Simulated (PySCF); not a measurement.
## Electronic structure of C₁₀H₁₈Ti (TiCp*H3) in real space

Input file:

```
{"job": {"kind": "uv", "xc": "wB97X-D", "basis": "def2-SVPD", "ip": false, "nstates": 15}, "charge": 0, "multiplicity": 1}
Ti     0.021625    -0.041983    -1.680935
C     -1.554692    -2.202205     0.470724
C     -0.702617    -0.986300     0.311608
C      0.721978    -0.955581     0.320029
C      1.601781    -2.160833     0.319476
C      1.141195     0.404378     0.294347
C      2.544549     0.908802     0.358618
C     -0.027942     1.222800     0.261670
C     -0.040880     2.715019     0.307635
C     -1.161329     0.361741     0.264569
C     -2.592475     0.776183     0.185914
H     -1.702008    -2.425646     1.541501
H     -1.095837    -3.084501     0.004950
H     -2.545295    -2.064632     0.017549
H      2.635810    -1.904473     0.055401
H      1.249712    -2.914155    -0.402166
H      1.612981    -2.639855     1.312802
H      2.671900     1.826265    -0.232939
H      2.822240     1.146025     1.399776
H      3.259147     0.168387    -0.023862
H      0.785984     3.146633    -0.273076
H      0.062793     3.068759     1.347708
H     -0.975073     3.123887    -0.098451
H     -2.693040     1.816169    -0.150910
H     -3.082833     0.690062     1.170113
H     -3.154896     0.141053    -0.515536
H      1.649352    -0.278981    -2.169036
H     -0.591013     1.457343    -2.245152
H     -0.980626    -1.356541    -2.121766
```

Run with:

```sh
OMP_NUM_THREADS=2 python probes_run.py task.json out
```

Geometry: PBE0-D3(BJ)/def2-SVP.

The calculation used wB97X-D/def2-SVPD, SCF density, gas phase (PySCF).

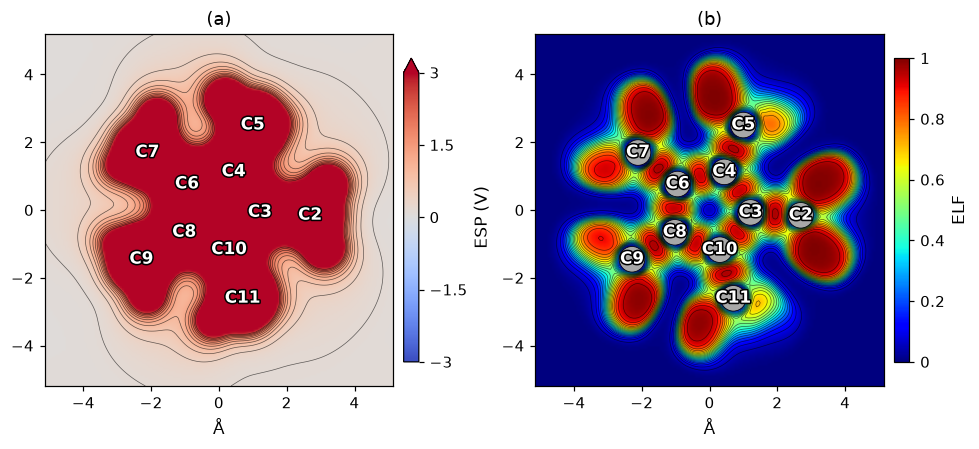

Figure 1. (a) electrostatic potential; (b) ELF on the plane of atoms C3, C4 and C5. Grey discs cover the atomic cores in the ELF map.

Question: Describe what can be read from this map.

Answer:
- The plane passes through C nuclei.
- C–C (1.42 Å): the ELF peaks at about 0.95 between the atoms: a covalent bond.
- C–C (1.49 Å): the ELF peaks at about 0.95 between the atoms; a covalent bond.
- The potential has no marked negative region in this plane.

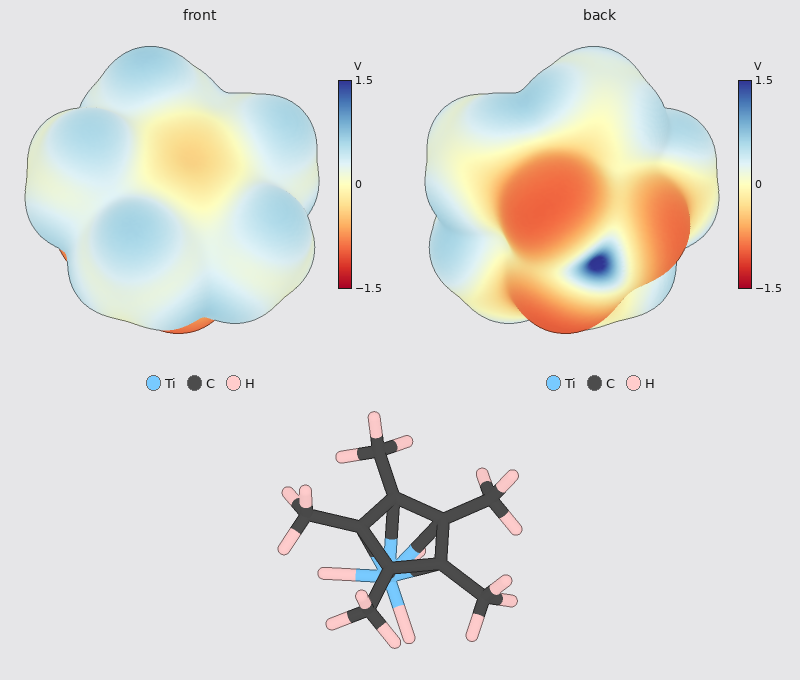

Figure 2. The molecular electrostatic potential painted on the density surface at 0.001 e/bohr³, seen from the front and from behind; red is negative and blue positive. The bare structure is drawn below in the same view.

Question: Where is the surface potential most negative and most positive?

Answer: The most negative region (about −0.9 V) lies over H27 and H28, the most positive (about +1.1 V) over Ti1.

The TDDFT wB97X-D/def2-SVPD run behind this (29 atoms in its input) needed 2.6 min of wall time on 2 threads of Intel Xeon Platinum 8488C, with a peak memory of 3.2 GiB. The host was shared with other jobs, which can slow a run.
